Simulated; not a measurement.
The system is Al(110) monolayer.

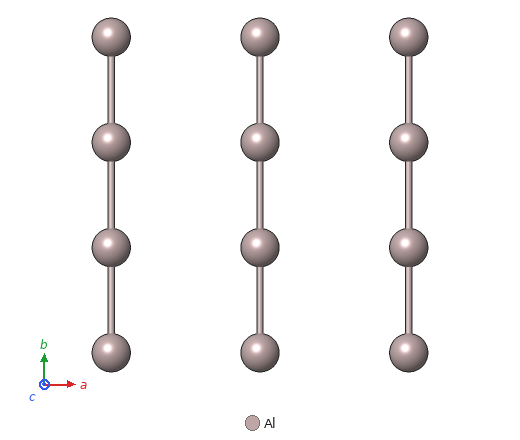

The structure (aluminium light grey). 3×4×1 cells are drawn.

The cell holds 1 atom: 1 Al. Its edges and angles: a = 4.050 Å, b = 2.864 Å, c = 18.000 Å, α = 90.0°, β = 90.0°, γ = 90.0°. Vacuum lies along c.

```xyz
1
Lattice="4.0500 0.0000 0.0000 0.0000 2.8638 0.0000 0.0000 0.0000 18.0000" Properties=species:S:1:pos:R:3
Al    2.0250    1.4319    9.0000
```

Method: plane-wave DFT, PBE, built-in PAW. Settings: metal Al, face 110, setting 1 layer.

Running mean over 1.432 Å of the planar mean; the ramp of the sawtooth is left out.

Question: Give the electron's electrostatic potential energy less the Fermi level against z at this level of theory.

In the vacuum the potential turns flat, and its height over the Fermi level, 3.90 eV, is the work function of the face beside that plateau.

The electron's electrostatic potential energy less the Fermi level by z:

```
z (Å)  electron's electrostatic potential energy less the Fermi level (eV)
    3                                                                 3.90
    4                                                                 3.90
    5                                                                 3.90
    6                                                                 3.85
    7                                                                 3.43
    8                                                                0.522
    9                                                                -2.72
   10                                                                0.522
   11                                                                 3.43
   12                                                                 3.85
   13                                                                 3.90
   14                                                                 3.90
   15                                                                 3.90
```

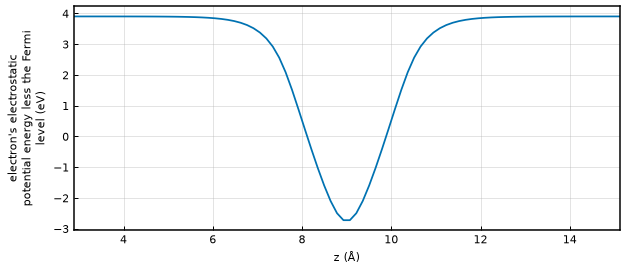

Electron's electrostatic potential energy less the Fermi level, plotted against z.

Wall times in the study that this comes from, which may hold more runs than are used here (SCF, PBE, Al, k-mesh 10×14×1, cutoff 420 eV), all on 2 threads of Arm Neoverse N1, shared host:

| atoms | runs | wall time |
| --- | --- | --- |
| 1 | 1 | 13 s |
| 2 | 1 | 16 s |
| 3 | 1 | 18 s |
| 4 | 1 | 24 s |
| 5 | 1 | 29 s |
| 6 | 1 | 37 s |
| 8 | 1 | 48 s |
| 10 | 1 | 69 s |
| 13 | 1 | 99 s |
| 7 | 3 | 28 to 56 s each |

[Logs are printed without paths, hosts, clocks, repeated set-up lines and the standing remarks that a program may print on its own settings, such as how far it seeks lower states.]

[Hosts, paths, dates, database ids (printed as entryN), source tags and the programs' standing remarks are cut or masked in the printed files.]

[Maps of the electrostatic potential energy from the program leave out the sawtooth potential of an applied field or a dipole correction, so their vacuum need not be flat; planar profiles and work functions include it.]
